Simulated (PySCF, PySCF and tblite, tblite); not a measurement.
# C4H6BF3O3: telling isomers apart by computed NMR, part 2 of 2

PySCF and tblite. Atoms count from 0. The steps go on from the part before.

## 7. The ensemble, isomer B: properties at CAM-B3LYP/pcSseg-1 in acetonitrile

What the job is given:

```
{"job": {"study": "conf", "smiles": "CO[C@@H]1OBO[C@@H]1C(F)(F)F", "search": {"seed": 9439, "n_embed": 90, "ff_keep": 18, "window": 2.5, "nmax": 4, "temps": [250, 298.15, 350], "t_ref": 298.15, "order": 0.001}, "level": {"nmr": {"xc": "CAM-B3LYP", "basis": "pcSseg-1", "solvent": "acetonitrile"}}, "kind": "conf"}, "charge": 0, "multiplicity": 1}
C      2.139511     1.122406     0.408869
O      0.813977     0.639692     0.549520
C      0.521081    -0.443701    -0.251502
O      0.509023    -0.110363    -1.619739
B     -0.739831    -0.282278    -2.117283
O     -1.601103    -0.797875    -1.196785
C     -0.932543    -0.934859     0.026657
C     -1.655817    -0.099094     1.090791
F     -1.048545    -0.172919     2.280820
F     -1.777074     1.184118     0.768869
F     -2.898789    -0.567063     1.280079
H      2.220392     1.959458     1.097019
H      2.324812     1.455652    -0.614631
H      2.860777     0.343396     0.677518
H      1.262743    -1.251320    -0.107101
H     -1.037724    -0.053962    -3.211562
H     -0.967887    -1.979258     0.359622
```

Standard output:

```text
conformer  sym    E(xTB)   E(DFT)   G(298.15 K)  weight  dipole/D
    1     C1      0.000    0.000    0.000   1.0000    4.139

mean shielding (ppm) by class
class atoms           250 K   298.15 K      350 K
  0 C  0             126.25     126.25     126.25
  1 O  1            268.174    268.174    268.174
  2 C  2             78.389     78.389     78.389
  3 O  3            155.371    155.371    155.371
  4 B  4             69.969     69.969     69.969
  5 O  5            199.228    199.228    199.228
  6 C  6            101.573    101.573    101.573
  7 C  7             50.499     50.499     50.499
  8 F  8,9,10       262.529    262.529    262.529
  9 H  11,12,13      27.811     27.811     27.811
 10 H  14            25.712     25.712     25.712
 11 H  15            27.682     27.682     27.682
 12 H  16            26.582     26.582     26.582
```

It took 58 s on 1 thread of Arm Neoverse V1, shared host. This counts the runs that the step sums up.

The search (ETKDG, UFF, GFN2-xTB) embedded 90 structures, kept 2 distinct ones after the force field and 1 after xTB; 1 was carried on (window 2.5 kcal/mol at the search's own energies). Energies: CAM-B3LYP/pcSseg-1 in acetonitrile with D3(BJ).

Conformer by conformer (298 K):

```
no.  group  mirror pair  ΔE xTB  ΔE DFT    ΔG  weight (%)  μ (D)  C0–O1–C2–O3 (°)     A, B, C (GHz)
  1     C1           no    0.00    0.00  0.00       100.0   4.14              -67  1.62, 1.07, 0.76
```

Energies in kcal/mol. ΔG holds xTB vibrations and rotation, symmetry numbers and mirror pairs.

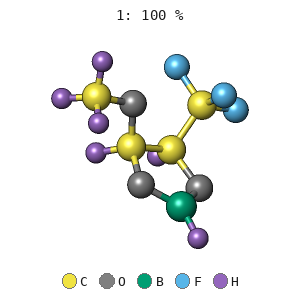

The one conformer.

Shifts against references run at the same level (¹H TMS 31.76, ¹³C TMS 186.0 ppm of shielding), by class of atoms, at 298 K:

```
        atoms                                              environment    average
           C7                                               CF3 carbon      135.5
           C2                           sp3 carbon bearing two oxygens      107.6
           C6                                       sp3 CH bonded to O       84.4
           C0                                methyl carbon bonded to O       59.8
          H14            hydrogen on an sp3 carbon bearing two oxygens       6.04
          H16                        hydrogen on an sp3 CH bonded to O       5.17
          H15  hydrogen on a boron bonded to 2 O, in a 5-membered ring       4.07
H11, H12, H13                  hydrogen on a methyl carbon bonded to O       3.95
           O3              oxygen bonded to C, B, in a 5-membered ring  155.4 (σ)
           O5              oxygen bonded to C, B, in a 5-membered ring  199.2 (σ)
           O1                                             ether oxygen  268.2 (σ)
           B4             boron bonded to 2 O, H, in a 5-membered ring   70.0 (σ)
  F8, F9, F10                                  fluorine of a CF3 group  262.5 (σ)
```

Effective distances for nuclear Overhauser effects, ⟨r⁻⁶⟩^(−1/6) over all pairs of two classes (Å): H14···H16 2.39; H11···H14 2.72.

## 8. Shieldings, isomer A, conformer 1: KT3/pcSseg-1 in tetrahydrofuran

What the job is given:

```
{"job": {"xc": "KT3", "basis": "pcSseg-1", "solvent": "tetrahydrofuran", "kind": "nmr", "pop": false}, "charge": 0, "multiplicity": 1}
C      2.655288    -0.013147    -0.046119
O      1.348760    -0.390759    -0.456360
C      0.325214     0.029539     0.388472
O      0.277101     1.432961     0.518400
B     -0.859022     1.912913    -0.084964
O     -1.639160     0.894134    -0.585291
C     -1.030351    -0.337854    -0.302927
C     -1.926080    -1.160801     0.630247
F     -1.299991    -2.303453     0.950656
F     -2.179831    -0.514781     1.770903
F     -3.088529    -1.480544     0.068839
H      3.342382    -0.399447    -0.799654
H      2.899597    -0.447689     0.931729
H      2.743859     1.077192     0.009382
H      0.430085    -0.417843     1.394367
H     -1.142365     3.040975    -0.157084
H     -0.863956    -0.909363    -1.224941
```

Standard output:

```text
coarse grid: 15672 points
cycle   1  E = -714.9459438167  dE =  1.838e+00  |g| = 1.501e+00  |ddm| = 3.656e+00
cycle   2  E = -713.9863811728  dE =  9.596e-01  |g| = 2.791e+00  |ddm| = 2.866e+00
cycle   3  E = -715.3086356574  dE = -1.322e+00  |g| = 1.526e-01  |ddm| = 2.129e+00
cycle   4  E = -715.3127176057  dE = -4.082e-03  |g| = 7.724e-02  |ddm| = 1.925e-01
cycle   5  E = -715.3139292282  dE = -1.212e-03  |g| = 2.173e-02  |ddm| = 7.277e-02
cycle   6  E = -715.3140143258  dE = -8.510e-05  |g| = 6.254e-03  |ddm| = 1.714e-02
cycle   7  E = -715.3140205084  dE = -6.183e-06  |g| = 1.950e-03  |ddm| = 5.274e-03
final grid: 156712 points
cycle   8  E = -715.5386919452  dE = -3.189e-04  |g| = 4.448e-02  |ddm| = 7.834e-02
cycle   9  E = -715.5381192350  dE =  5.727e-04  |g| = 7.445e-02  |ddm| = 6.740e-02
cycle  10  E = -715.5389786394  dE = -8.594e-04  |g| = 3.569e-03  |ddm| = 4.418e-02
cycle  11  E = -715.5389810765  dE = -2.437e-06  |g| = 8.471e-04  |ddm| = 2.805e-03
cycle  12  E = -715.5389811657  dE = -8.916e-08  |g| = 4.092e-04  |ddm| = 7.065e-04
cycle  13  E = -715.5389811956  dE = -2.995e-08  |g| = 9.942e-05  |ddm| = 3.407e-04
cycle  14  E = -715.5389811973  dE = -1.669e-09  |g| = 3.099e-05  |ddm| = 7.222e-05
cycle  15  E = -715.5389811975  dE = -1.733e-10  |g| = 8.480e-06  |ddm| = 2.589e-05
converged SCF energy = -715.5389811975

GIAO shielding tensors (ppm)
atom      isotropic    diamagn.    paramagn.     s11        s22        s33       span
  0 C      127.836     243.926    -116.090     95.661    106.220    181.627     85.966
  1 O      236.028     399.903    -163.874    176.491    229.421    302.173    125.682
  2 C       77.296     249.077    -171.781     50.647     82.508     98.732     48.085
  3 O      141.805     395.947    -254.142     23.570    163.371    238.473    214.904
  4 B       74.719     201.148    -126.429     66.344     76.170     81.645     15.301
  5 O      181.119     393.450    -212.331     61.612    234.596    247.149    185.538
  6 C       98.667     251.545    -152.879     81.504     97.158    117.338     35.834
  7 C       54.833     249.065    -194.232     51.102     52.981     60.417      9.315
  8 F      255.722     476.817    -221.095    174.404    254.588    338.173    163.769
  9 F      264.391     476.442    -212.051    185.306    264.503    343.365    158.059
 10 F      255.633     470.351    -214.718    177.215    253.055    336.629    159.413
 11 H       27.820      28.137      -0.316     24.086     25.470     33.905      9.819
 12 H       28.181      28.529      -0.348     24.532     25.828     34.183      9.651
 13 H       27.617      29.159      -1.542     22.938     26.312     33.600     10.663
 14 H       25.679      32.602      -6.923     23.671     24.919     28.447      4.776
 15 H       27.473      29.905      -2.432     24.880     25.916     31.623      6.743
 16 H       26.910      31.919      -5.009     25.348     26.213     29.168      3.820
```

Wall time 32 s (1 thread of Arm Neoverse V1, shared host); peak memory 1.1 GiB.

Key values: HOMO -6.81 eV, LUMO -0.61 eV; dipole 2.56 D.

## 9. Single-point energy, isomer A, conformer 1: BLYP/6-31+G* in tetrahydrofuran

Changed since step 8:

```diff
@@ -1,2 +1,2 @@
-{"job": {"xc": "KT3", "basis": "pcSseg-1", "solvent": "tetrahydrofuran", "kind": "nmr", "pop": false}, "charge": 0, "multiplicity": 1}
+{"job": {"xc": "BLYP", "basis": "6-31+G*", "solvent": "tetrahydrofuran", "kind": "sp"}, "charge": 0, "multiplicity": 1}
 C      2.655288    -0.013147    -0.046119
```

Standard output:

```text
coarse grid: 15672 points
cycle   1  E = -705.8140772343  dE =  1.794e+00  |g| = 1.304e+00  |ddm| = 4.701e+00
cycle   2  E = -704.8098772341  dE =  1.004e+00  |g| = 2.696e+00  |ddm| = 4.666e+00
cycle   3  E = -706.1145572037  dE = -1.305e+00  |g| = 1.471e-01  |ddm| = 3.679e+00
cycle   4  E = -706.1173903392  dE = -2.833e-03  |g| = 1.014e-01  |ddm| = 2.688e-01
cycle   5  E = -706.1192465010  dE = -1.856e-03  |g| = 2.630e-02  |ddm| = 1.050e-01
cycle   6  E = -706.1193500582  dE = -1.036e-04  |g| = 1.069e-02  |ddm| = 3.929e-02
cycle   7  E = -706.1193731481  dE = -2.309e-05  |g| = 2.054e-03  |ddm| = 1.288e-02
cycle   8  E = -706.1193738510  dE = -7.030e-07  |g| = 8.851e-04  |ddm| = 2.708e-03
final grid: 156712 points
cycle   9  E = -706.0504923378  dE = -4.661e-05  |g| = 1.422e-02  |ddm| = 9.410e-02
cycle  10  E = -706.0504093364  dE =  8.300e-05  |g| = 2.601e-02  |ddm| = 3.264e-02
cycle  11  E = -706.0505292929  dE = -1.200e-04  |g| = 2.379e-03  |ddm| = 2.106e-02
cycle  12  E = -706.0505304940  dE = -1.201e-06  |g| = 5.120e-04  |ddm| = 3.225e-03
cycle  13  E = -706.0505305357  dE = -4.170e-08  |g| = 2.149e-04  |ddm| = 6.964e-04
cycle  14  E = -706.0505305444  dE = -8.740e-09  |g| = 4.552e-05  |ddm| = 2.349e-04
cycle  15  E = -706.0505305448  dE = -3.702e-10  |g| = 2.049e-05  |ddm| = 7.472e-05
converged SCF energy = -706.0505305448
```

Run time: 18 s. Hardware: 1 thread of Arm Neoverse V1, shared host; peak memory 0.95 GiB.

Key values: HOMO -6.60 eV, LUMO -0.64 eV; dipole 2.75 D.

## 10. Averages, isomer A: properties at KT3/pcSseg-1 in tetrahydrofuran

What the job is given:

```
{"job": {"study": "conf", "smiles": "CO[C@H]1OBO[C@@H]1C(F)(F)F", "search": {"seed": 9439, "n_embed": 90, "ff_keep": 18, "window": 2.5, "nmax": 4, "temps": [250, 298.15, 350], "t_ref": 298.15, "order": 0.001}, "level": {"nmr": {"xc": "KT3", "basis": "pcSseg-1", "solvent": "tetrahydrofuran"}, "sp": {"xc": "BLYP", "basis": "6-31+G*", "solvent": "tetrahydrofuran"}, "alter": {"geometry": "GFN1-xTB"}, "change": "KT3/pcSseg-1; solvent tetrahydrofuran; energies BLYP/6-31+G*; GFN1-xTB geometries"}, "kind": "conf"}, "charge": 0, "multiplicity": 1}
C      2.655288    -0.013147    -0.046119
O      1.348760    -0.390759    -0.456360
C      0.325214     0.029539     0.388472
O      0.277101     1.432961     0.518400
B     -0.859022     1.912913    -0.084964
O     -1.639160     0.894134    -0.585291
C     -1.030351    -0.337854    -0.302927
C     -1.926080    -1.160801     0.630247
F     -1.299991    -2.303453     0.950656
F     -2.179831    -0.514781     1.770903
F     -3.088529    -1.480544     0.068839
H      3.342382    -0.399447    -0.799654
H      2.899597    -0.447689     0.931729
H      2.743859     1.077192     0.009382
H      0.430085    -0.417843     1.394367
H     -1.142365     3.040975    -0.157084
H     -0.863956    -0.909363    -1.224941
```

Standard output:

```text
conformer  sym    E(xTB)   E(DFT)   G(298.15 K)  weight  dipole/D
    1     C1      0.000    0.000    0.000   1.0000    2.754

mean shielding (ppm) by class
class atoms           250 K   298.15 K      350 K
  0 C  0            127.836    127.836    127.836
  1 O  1            236.028    236.028    236.028
  2 C  2             77.296     77.296     77.296
  3 O  3            141.805    141.805    141.805
  4 B  4             74.719     74.719     74.719
  5 O  5            181.119    181.119    181.119
  6 C  6             98.667     98.667     98.667
  7 C  7             54.833     54.833     54.833
  8 F  8,9,10       258.582    258.582    258.582
  9 H  11,12,13      27.873     27.873     27.873
 10 H  14            25.679     25.679     25.679
 11 H  15            27.473     27.473     27.473
 12 H  16             26.91      26.91      26.91
```

Run time: 49 s. Hardware: 1 thread of Arm Neoverse V1, shared host. This counts the runs that the step sums up.

Against the first level, at 298 K (shieldings, ppm; largest changes first):

```csv
atoms,CAM-B3LYP/pcSseg-1 in acetonitrile,KT3/pcSseg-1 in tetrahydrofuran,change
O1,258.0,236.0,-22.0
O5,200.4,181.1,-19.3
O3,154.5,141.8,-12.7
"F8, F9, F10",267.7,258.6,-9.1
B4,69.5,74.7,+5.2
C7,49.8,54.8,+5.0
C0,125.9,127.8,+2.0
C6,97.4,98.7,+1.3
C2,76.5,77.3,+0.8
H14,25.93,25.68,-0.25
```

Weights: from CAM-B3LYP/pcSseg-1 in acetonitrile energies 1: 100 %; from BLYP/6-31+G* in tetrahydrofuran energies 1: 100 % (with a dispersion term where the level has one and the same thermal terms, so they don't follow from the SCF energies alone). Times: 74 s and 49 s.

## 11. The test of assignment

What the job is given:

```
{"job": {"study": "set", "relation": "diastereomers", "members": [{"smiles": "[CH3:1][O:2][C@H:3]1[O:4][BH:5][O:6][C@@H:7]1[C:8]([F:9])([F:10])[F:11]"}, {"smiles": "[CH3:1][O:2][C@@H:3]1[O:4][BH:5][O:6][C@@H:7]1[C:8]([F:9])([F:10])[F:11]"}], "charge": 0, "search": {"seed": 9439, "n_embed": 90, "ff_keep": 18, "window": 2.5, "nmax": 4, "temps": [250, 298.15, 350], "t_ref": 298.15, "order": 0.001}, "level": {"nmr": {"xc": "CAM-B3LYP", "basis": "pcSseg-1", "solvent": "acetonitrile"}}, "dp4": {"C": [1.5, 10], "H": [0.12, 10]}, "second_levels": [{"nmr": {"xc": "KT3", "basis": "pcSseg-1", "solvent": "tetrahydrofuran"}, "wide": true, "sp": {"xc": "BLYP", "basis": "6-31+G*", "solvent": "tetrahydrofuran"}, "alter": {"geometry": "GFN1-xTB"}, "change": "KT3/pcSseg-1; solvent tetrahydrofuran; energies BLYP/6-31+G*; GFN1-xTB geometries"}], "kind": "set"}, "charge": 0, "multiplicity": 1}
C      2.647343    -0.062279    -0.012816
O      1.345388    -0.306609    -0.521647
C      0.329492     0.088872     0.326940
O      0.245626     1.487575     0.450649
B     -0.914094     1.920001    -0.102995
O     -1.683297     0.896661    -0.570767
C     -1.028111    -0.312897    -0.313166
C     -1.869433    -1.160469     0.639636
F     -1.234689    -2.298213     0.963548
F     -2.119948    -0.523124     1.789111
F     -3.044734    -1.508960     0.117642
H      3.334724    -0.424189    -0.772909
H      2.801212    -0.609722     0.922810
H      2.803044     1.005134     0.159159
H      0.470805    -0.336229     1.337313
H     -1.225134     3.032401    -0.167030
H     -0.865193    -0.875923    -1.239823
```

Standard output:

```text
isomer  G rel   conformers  SMILES
A     0.000      1   CO[C@H]1OBO[C@@H]1C(F)(F)F
B     2.264      1   CO[C@@H]1OBO[C@@H]1C(F)(F)F

signals of isomer A at the second level: probabilities [0.99193, 0.00807]
```

The 2 candidates (diastereomers), with energies and dipoles from their ensembles above, at 298 K; shieldings at CAM-B3LYP/pcSseg-1 in acetonitrile:

```csv
isomer,SMILES,conformers,ΔE,ΔG,μ rms (D)
A,CO[C@H]1OBO[C@@H]1C(F)(F)F,1,0.00,0.00,3.04
B,CO[C@@H]1OBO[C@@H]1C(F)(F)F,1,2.11,2.26,4.14
```

Energies in kcal/mol.

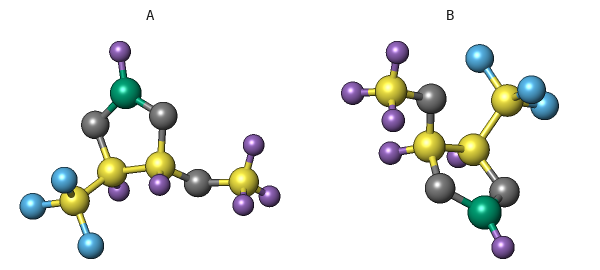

The leading conformer of each candidate.

The signals of isomer A, computed at a second level (KT3/pcSseg-1 in tetrahydrofuran on GFN1-xTB geometries), stand in for a spectrum. The test takes 4 C values, 3 H values (hydrogens on carbon alone). Each candidate's shieldings are matched to them by assigned atoms (like hydrogens of one group may swap) by a straight-line fit, or by a shift alone where signals are few or close (slope 1; a small slope inflates the errors), and the errors are weighed by Student-t tails (C: width 1.5 ppm, H: width 0.12 ppm).

| candidate | C slope | C mean error | C largest | H slope | H mean error | H largest | P(C) | P(H) | P(all) |
| --- | --- | --- | --- | --- | --- | --- | --- | --- | --- |
| A | 1.03 | 1.2 | 1.8 | 1.00 | 0.14 | 0.20 | 99.0 | 55.2 | 99.2 |
| B | 1.04 | 2.5 | 3.0 | 1.00 | 0.14 | 0.21 | 1.0 | 44.8 | 0.8 |

Errors in ppm, probabilities in per cent.

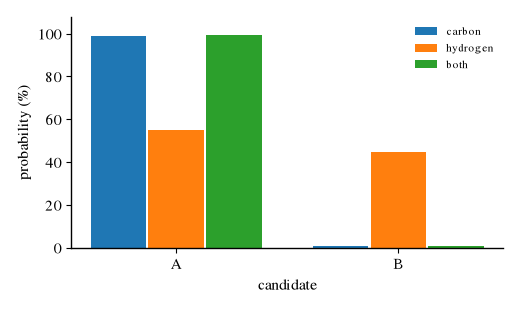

Probabilities for the signals of isomer A.

## 12. What came out

This closing draws on all 2 parts.

```
                                                             quantity                                                 value
                                                 conformers, isomer A  1; the first in weight is no. 1 (C1), 100 % at 298 K
                                    root-mean-square dipole, isomer A                                                3.04 D
   averaged ¹³C shifts, isomer A (CAM-B3LYP/pcSseg-1 in acetonitrile)                          136.2, 109.5, 88.6, 60.1 ppm
    averaged ¹H shifts, isomer A (CAM-B3LYP/pcSseg-1 in acetonitrile)                            5.82, 4.92, 4.10, 3.91 ppm
                                                 conformers, isomer B  1; the first in weight is no. 1 (C1), 100 % at 298 K
                                    root-mean-square dipole, isomer B                                                4.14 D
   averaged ¹³C shifts, isomer B (CAM-B3LYP/pcSseg-1 in acetonitrile)                          135.5, 107.6, 84.4, 59.8 ppm
    averaged ¹H shifts, isomer B (CAM-B3LYP/pcSseg-1 in acetonitrile)                            6.04, 5.17, 4.07, 3.95 ppm
                                                lowest in free energy                                              isomer A
signals of A (KT3/pcSseg-1 in tetrahydrofuran on GFN1-xTB geometries)                                      best fit A, 99 %
```

What this shows: The search found one conformer for isomer A in the window, so the averages are its own values. The search found one conformer for isomer B in the window, so the averages are its own values. Between CAM-B3LYP/pcSseg-1 in acetonitrile and KT3/pcSseg-1 in tetrahydrofuran, O1 of isomer A changes most, by 22.0 ppm of raw shielding (the geometries differ too). The test names the right isomer, A, with 99 %. The stand-in spectrum is computed, so it shares conformers and some errors with the candidates; a measured one would test harder.
